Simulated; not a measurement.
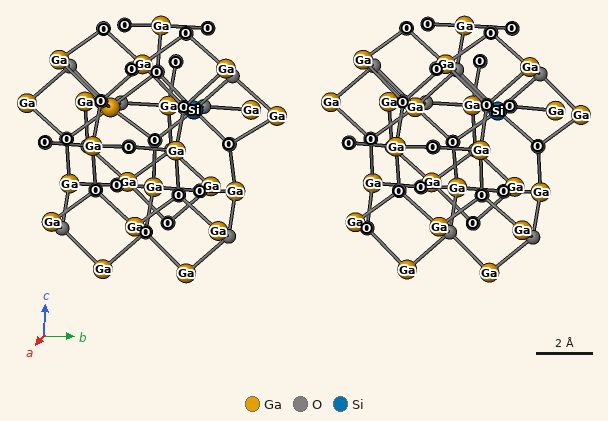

Two geometries of a defect cell of composition Ga₄₇O₇₂Si (cell charge −1), drawn at one scale. One is the start of a relaxation, the other its converged end. The picture is a ball-and-stick view of the atoms within 5.0 Å of the atom that moves most (axes of the cell of the calculation (origin shifted)), seen slightly off an axis.

The calculation used DFT, PBEsol, PAW, plane waves. Set-up: plane-wave cutoff 420 eV; k-point mesh 1 × 1 × 1; mesh shifted by (0.25, 0.25, 0.25); no spin polarisation; atoms relaxed in a fixed cell; force threshold 0.03 eV/Å; at most 80 steps.

Q: Which geometry has the lower energy?

A: The left one is the relaxed one. An O atom moves most: 0.22 Å roughly along [−1 3 1]. By element the largest moves are O 0.22 Å, Ga 0.06 Å, Si 0.04 Å. The cell doesn't change. Some distances before and after: O–Si 2.083 → 1.890 Å, O–Si 1.969 → 1.788 Å, O–Si 2.032 → 1.853 Å, O–Si 1.947 → 1.789 Å. Bond angles that change, for instance: O–Ga–O 82.5° → 72.1°, Ga–O–Si 119.3° → 129.0°, Ga–O–Ga 124.3° → 115.3°. After 6 geometry steps the energy has fallen by 2.267 eV per cell of the calculation. Largest force component: 2.7 eV/Å at the start, 0.0034 eV/Å at the end. Cost: 7.8 s on 1 × NVIDIA GB200 with 8 threads of Arm Neoverse-V2, peak memory 2.1 GiB.

Limits of the set-up: the cell is charged, on a uniform background, and energies carry no finite-size correction.
